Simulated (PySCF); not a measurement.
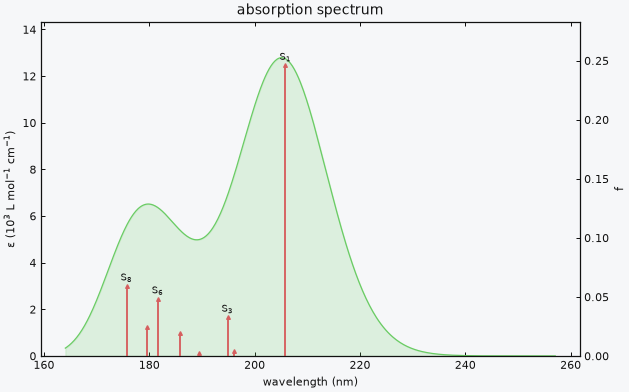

Computed absorption of C₄H₈GeNP, SMILES C=[C](C)[Ge@@H]([PH2])[C]#N, singlet. Vertical TDDFT excitations, PBE0/def2-SVPD in PySCF 2.14.0, at a GFN2-xTB geometry (no frequency check), gas phase. The lowest 8 singlet states are shown; each is broadened by a Gaussian of 1/e half-width 0.33 eV. Sticks give oscillator strengths (right axis).

Which of the computed transitions is the brightest, and what character does the calculation give it?

S1 at 6.02 eV (206 nm), f = 0.246, mainly HOMO → LUMO (79 %).

Where is the maximum of the broadened curve, and how high is it?

At about 6.0 eV (205 nm), with ε near 13000 L mol⁻¹ cm⁻¹.

List the transitions behind the spectrum.

```csv
state,E (eV),λ (nm),f,main character
S1,6.02,206,0.246,HOMO → LUMO (79 %)
S2,6.32,196,0.004,HOMO → LUMO+1 (90 %)
S3,6.36,195,0.033,HOMO−1 → LUMO (68 %)
S4,6.55,189,0.002,HOMO → LUMO+2 (66 %)
S5,6.67,186,0.019,HOMO → LUMO+4 (32 %)
S6,6.83,182,0.048,HOMO−1 → LUMO+3 (32 %)
S7,6.90,180,0.025,HOMO−1 → LUMO+1 (63 %)
S8,7.06,176,0.059,HOMO−1 → LUMO+2 (67 %)
```

Known limits of this run: the tight-binding geometry is rougher than a DFT one and adds to the error; one conformer of a flexible molecule; core orbitals are frozen in the response.

Timing: the TDDFT PBE0/def2-SVPD run behind this (15 atoms in its input) needed 41 s of wall time on one thread (processor not recorded).
